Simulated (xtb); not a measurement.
**C₂H₆AsBO: frequency calculation (part 1 of 2)**

The run: frequency calculation of C₂H₆AsBO. Method and program: GFN2-xTB (xtb 6.7.1).

The geometry was optimised with GFN2-xTB.

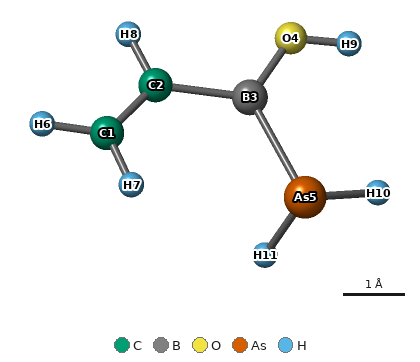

**Figure 1.** The structure as given in the input (ball-and-stick view, seen at a tilt; atoms are numbered from 1 in the order of the input).

Input file (coord):
```
$coord
     -3.326673869791      0.058505920818     -1.524347578429  c
     -2.191742153863     -0.417383809146      0.663615123185  c
      0.743248182077     -0.595584982698      0.982222947797  b
      1.564731025713     -1.388703037204      3.238612632384  o
      3.113248201276      0.239201532855     -1.979318040194  as
     -5.353253960362      0.151159192709     -1.735297705721  h
     -2.238569567232      0.374146875415     -3.230770268966  h
     -3.366528193760     -0.725522551028      2.314990091712  h
      3.354169384905     -1.527692393670      3.491420193336  h
      5.313475225439      0.849715351938     -0.254054780195  h
      2.387895725600      2.982176797272     -1.967072614907  h
$end
```

File xcontrol:
```
$hess
   sccacc=1
$end
```

Launched with:
```bash
xtb coord --chrg 0 --hess --gfn 2 -I xcontrol -P 1 | tee coord.out
```

What the program printed:
```
* xtb version 6.7.1
   ID    Z sym.   atoms
    1    6 c      1, 2
    2    5 b      3
    3    8 o      4
    4   33 as     5
    5    1 h      6-11

           -------------------------------------------------
          |                Calculation Setup                |
           -------------------------------------------------

          program call               : xtb coord --chrg 0 --hess --gfn 2 -I xcontrol -P 1
          coordinate file            : coord
          omp threads                :                     1

           -------------------------------------------------
          |                 G F N 2 - x T B                 |
           -------------------------------------------------

      * Hamiltonian:
        H0-scaling (s, p, d)           1.850000    2.230000    2.230000
        zeta-weighting                 0.500000
      * Dispersion:
        s8                             2.700000
        a1                             0.520000
        a2                             5.000000
        s9                             5.000000
      * Repulsion:
        kExp                           1.500000    1.000000
        rExp                           1.000000
      * Coulomb:
        alpha                          2.000000
        third order                    shell-resolved
        anisotropic                    true
        a3                             3.000000
        a5                             4.000000
        cn-shift                       1.200000
        cn-exp                         4.000000
        max-rad                        5.000000

          ...................................................
          :                      SETUP                      :
          :.................................................:
          :  # basis functions                  32          :
          :  # atomic orbitals                  31          :
          :  # shells                           17          :
          :  # electrons                        28          :
          :  max. iterations                   250          :
          :  Hamiltonian                  GFN2-xTB          :
          :  restarted?                      false          :
          :  GBSA solvation                  false          :
          :  PC potential                    false          :
          :  electronic temp.          300.0000000     K    :
          :  accuracy                    1.0000000          :
          :  -> integral cutoff          0.2500000E+02      :
          :  -> integral neglect         0.1000000E-07      :
          :  -> SCF convergence          0.1000000E-05 Eh   :
          :  -> wf. convergence          0.1000000E-03 e    :
          :  Broyden damping             0.4000000          :
          :  net charge                          0          :
          :  unpaired electrons                  0          :
          ...................................................

 iter      E             dE          RMSdq      gap      omega  full diag
   1    -14.8853921 -0.148854E+02  0.880E+00    3.91       0.0  T
   2    -15.0440307 -0.158639E+00  0.755E+00    2.41       1.0  T
   3    -15.1434275 -0.993968E-01  0.362E+00    2.81       1.0  T
   4    -15.0970186  0.464089E-01  0.385E+00    2.84       1.0  T
   5    -15.1426638 -0.456452E-01  0.175E+00    2.85       1.0  T
   6    -15.1511521 -0.848830E-02  0.579E-01    2.95       1.0  T
   7    -15.1520384 -0.886218E-03  0.729E-02    2.95       1.0  T
   8    -15.1520434 -0.504646E-05  0.280E-02    2.95       1.1  T
   9    -15.1520431  0.265746E-06  0.114E-02    2.95       2.6  T
  10    -15.1520438 -0.624085E-06  0.323E-03    2.95       9.3  T
  11    -15.1520437  0.140479E-07  0.154E-03    2.95      19.6  T
  12    -15.1520438 -0.160489E-07  0.724E-04    2.95      41.6  T
  13    -15.1520438 -0.252883E-08  0.282E-04    2.95     106.8  T

   *** convergence criteria satisfied after 13 iterations ***

         #    Occupation            Energy/Eh            Energy/eV
      -------------------------------------------------------------
         1        2.0000           -0.6931478             -18.8615
       ...           ...                  ...                  ...
         8        2.0000           -0.4965832             -13.5127
         9        2.0000           -0.4563838             -12.4188
        10        2.0000           -0.4306096             -11.7175
        11        2.0000           -0.4247991             -11.5594
        12        2.0000           -0.4152398             -11.2993
        13        2.0000           -0.4049772             -11.0200
        14        2.0000           -0.3582673              -9.7489 (HOMO)
        15                         -0.2496854              -6.7943 (LUMO)
        16                         -0.1606157              -4.3706
        17                         -0.1445642              -3.9338
        18                         -0.1073994              -2.9225
        19                         -0.0013103              -0.0357
       ...                                ...                  ...
        31                          0.9231518              25.1202
      -------------------------------------------------------------
                  HL-Gap            0.1085819 Eh            2.9547 eV
             Fermi-level           -0.3039764 Eh           -8.2716 eV

 SCC (total)                   0 d,  0 h,  0 min,  0.010 sec
 SCC setup                      ...        0 min,  0.000 sec (  1.570%)
 Dispersion                     ...        0 min,  0.000 sec (  0.663%)
 classical contributions        ...        0 min,  0.000 sec (  0.233%)
 integral evaluation            ...        0 min,  0.001 sec ( 12.943%)
 iterations                     ...        0 min,  0.005 sec ( 49.039%)
 molecular gradient             ...        0 min,  0.003 sec ( 33.866%)
 printout                       ...        0 min,  0.000 sec (  1.530%)

         :::::::::::::::::::::::::::::::::::::::::::::::::::::
         ::                     SUMMARY                     ::
         :::::::::::::::::::::::::::::::::::::::::::::::::::::
         :: total energy             -14.989474967480 Eh    ::
         :: gradient norm              0.000040156745 Eh/a0 ::
         :: HOMO-LUMO gap              2.954662557494 eV    ::
         ::.................................................::
         :: SCC energy               -15.152035754078 Eh    ::
         :: -> isotropic ES            0.040584740276 Eh    ::
         :: -> anisotropic ES          0.002189670787 Eh    ::
         :: -> anisotropic XC          0.004867291555 Eh    ::
         :: -> dispersion             -0.006528364855 Eh    ::
         :: repulsion energy           0.162560786597 Eh    ::
         :: add. restraining           0.000000000000 Eh    ::
         :: total charge               0.000000000000 e     ::
         :::::::::::::::::::::::::::::::::::::::::::::::::::::

           -------------------------------------------------
          |                Numerical Hessian                |
           -------------------------------------------------
step length          :   0.00500
SCC accuracy         :   1.00000
Hessian scale factor :   1.00000
frozen atoms in %    :   0.00000    0
RMS gradient         :   0.00004
estimated CPU  time      0.01 min

writing file <hessian>.

 projected vibrational frequencies (cm⁻¹)
eigval :       -0.00    -0.00    -0.00     0.00     0.00     0.00
eigval :       75.47   104.60   143.82   260.22   285.71   385.83
eigval :      473.66   515.38   649.13   685.29   700.19   874.50
eigval :      924.06   983.60  1012.16  1030.27  1105.33  1243.02
eigval :     1297.86  1409.62  1659.46  1828.63  1910.42  3018.78
eigval :     3030.69  3084.56  3567.14
           -------------------------------------------------
          |                Property Printout                |
           -------------------------------------------------

    * Orbital Energies and Occupations

         #    Occupation            Energy/Eh            Energy/eV
      -------------------------------------------------------------
         1        2.0000           -0.6931481             -18.8615
         2        2.0000           -0.6083469             -16.5540
         3        2.0000           -0.5928276             -16.1317
         4        2.0000           -0.5861211             -15.9492
         5        2.0000           -0.5388456             -14.6627
         6        2.0000           -0.5158474             -14.0369
         7        2.0000           -0.5021005             -13.6629
         8        2.0000           -0.4965835             -13.5127
         9        2.0000           -0.4563842             -12.4188
        10        2.0000           -0.4306103             -11.7175
        11        2.0000           -0.4247998             -11.5594
        12        2.0000           -0.4152401             -11.2993
        13        2.0000           -0.4049777             -11.0200
        14        2.0000           -0.3582687              -9.7490 (HOMO)
        15                         -0.2496868              -6.7943 (LUMO)
        16                         -0.1606164              -4.3706
        17                         -0.1445657              -3.9338
        18                         -0.1074009              -2.9225
        19                         -0.0013110              -0.0357
        20                          0.0369039               1.0042
        21                          0.1021359               2.7793
        22                          0.1591701               4.3312
        23                          0.1648843               4.4867
        24                          0.1902428               5.1768
        25                          0.2609275               7.1002
       ...                                ...                  ...
        31                          0.9231509              25.1202
      -------------------------------------------------------------
                  HL-Gap            0.1085819 Eh            2.9547 eV
             Fermi-level           -0.3039778 Eh           -8.2717 eV

     #   Z          covCN         q      C6AA      α(0)
     1   6 c        2.834    -0.073    29.819     8.949
     2   6 c        2.811    -0.115    30.904     9.108
     3   5 b        2.634     0.302    17.266     7.016
     4   8 o        1.595    -0.431    21.503     6.258
     5  33 as       2.891     0.007   214.054    26.813
     6   1 h        0.926     0.038     2.472     2.459
     7   1 h        0.925     0.045     2.382     2.414
     8   1 h        0.925     0.035     2.515     2.480
     9   1 h        0.806     0.297     0.731     1.343
    10   1 h        0.970    -0.064     4.435     3.291
    11   1 h        0.972    -0.041     3.862     3.071
```

Time and hardware: the xtb run behind this (11 atoms in its input) took 0.42 s of wall time on one thread of Intel Xeon at 2.7 GHz. The host was shared with other jobs, which can slow a run.
